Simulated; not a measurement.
**GaH5O3S (SMILES [OH][Ga-]([OH])([OH])[SH2+]): density, localisation and related maps**

```xyz
10

Ga   -0.8590    0.7199   -0.2269
O    -1.8613    0.8774   -1.7231
O    -1.4458   -0.1627    1.2123
O     0.9168    0.8715   -0.4474
S    -1.2566    3.2771    0.1676
H    -1.4535    0.4534   -2.4851
H    -2.3838   -0.3721    1.1678
H     1.4152    0.4479    0.2588
H    -1.7197    3.1459   -1.1005
H     0.0299    3.3915   -0.2369
```

Geometry: PBE0-D4/def2-SVP.

These are results of isolated molecule in a Gaussian basis; Kohn-Sham density functional theory, functional PBE0, not measurements.

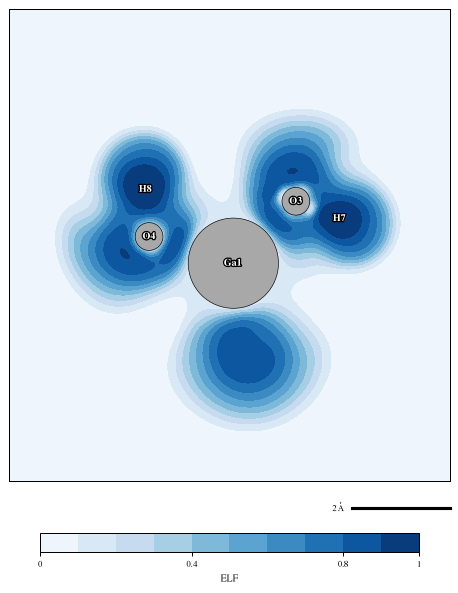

Figure 1. Electron localisation function on the plane of atoms O3, Ga1 and O4. Grey discs cover the atomic cores.

> Describe what can be read from this map.

- Atoms in the plane: Ga, O and H.
- Ga–O (1.79 Å): the ELF peaks at about 0.85 in the valence shell of O, 0.6 Å from its nucleus, and is about 0.20 at the midpoint.
- O–H (0.96 Å): the ELF climbs to about 1 towards the hydrogen, as it does in any bond to H: a covalent bond by its length.
- The ELF also peaks beside O4 and O3, away from the bonds: lone-pair regions.

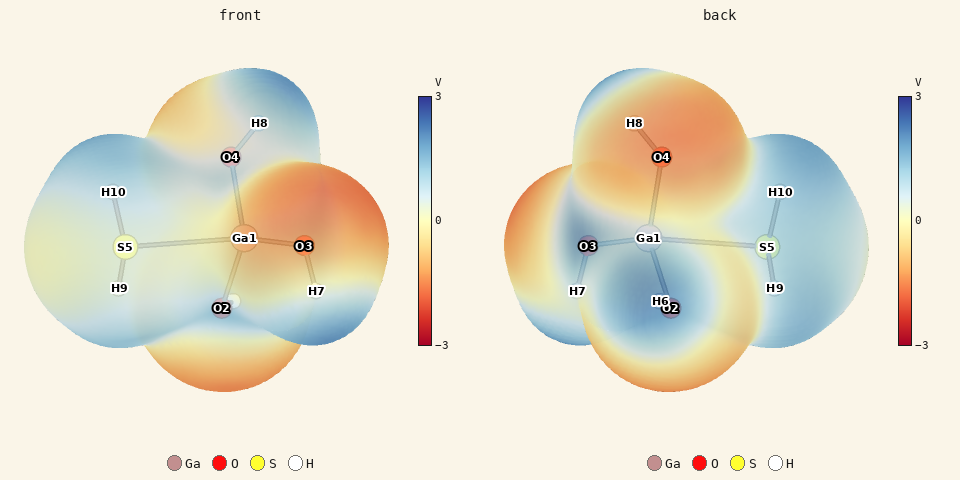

Figure 2. The molecular electrostatic potential painted on the density surface at 0.002 e/bohr³, seen from the front and from behind; the colour scale runs from red (negative) to blue (positive).

> Where is the surface potential most negative and most positive?

The most negative region (about −1.7 V) lies over O3, the most positive (about +2.0 V) over H6, H7 and H8. O3 is a likely acceptor of a hydrogen bond.

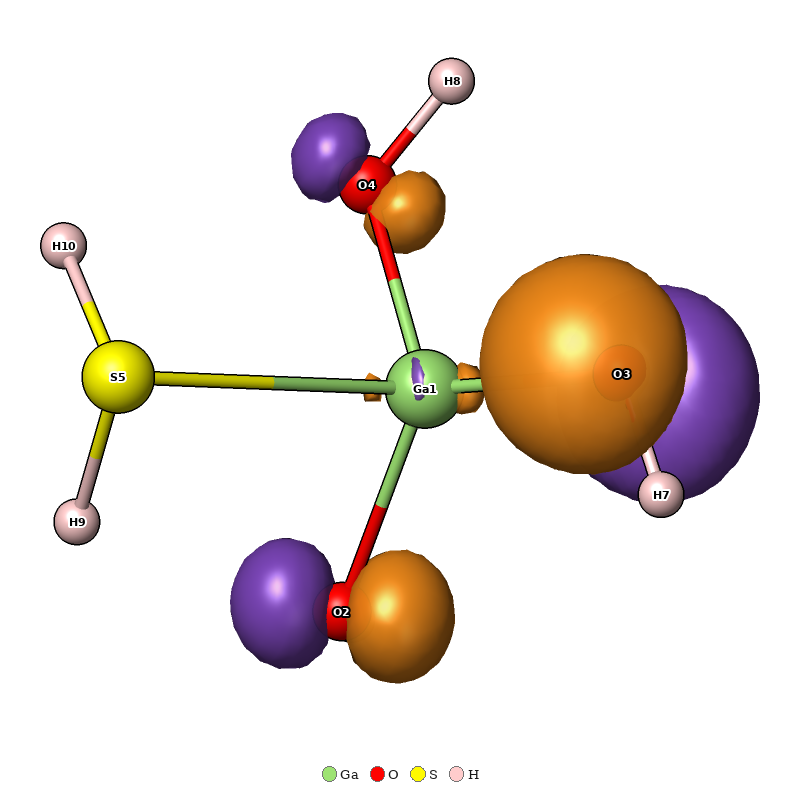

Figure 3. The HOMO−1 at ±0.2 Å⁻³ᐟ² (orange and purple are the two phases), seen across its widest extent.

> Describe this orbital and give its energy.

It lies mainly on O3 (about 65 %), O2 (about 10 %) and Ga1 (about 5 %). Its energy is −8.54 eV.

Time and hardware: the run behind this (10 atoms in its input) took 4.2 s (wall time) on 2 threads of Intel Xeon 6975P-C (Granite Rapids). Launch command: `dft run input.yaml --threads 2 --pin off --max-ram 5220MiB --events-out events.jsonl --progress --plain --runs-dir runs`. The host was shared, and the program was a development build.
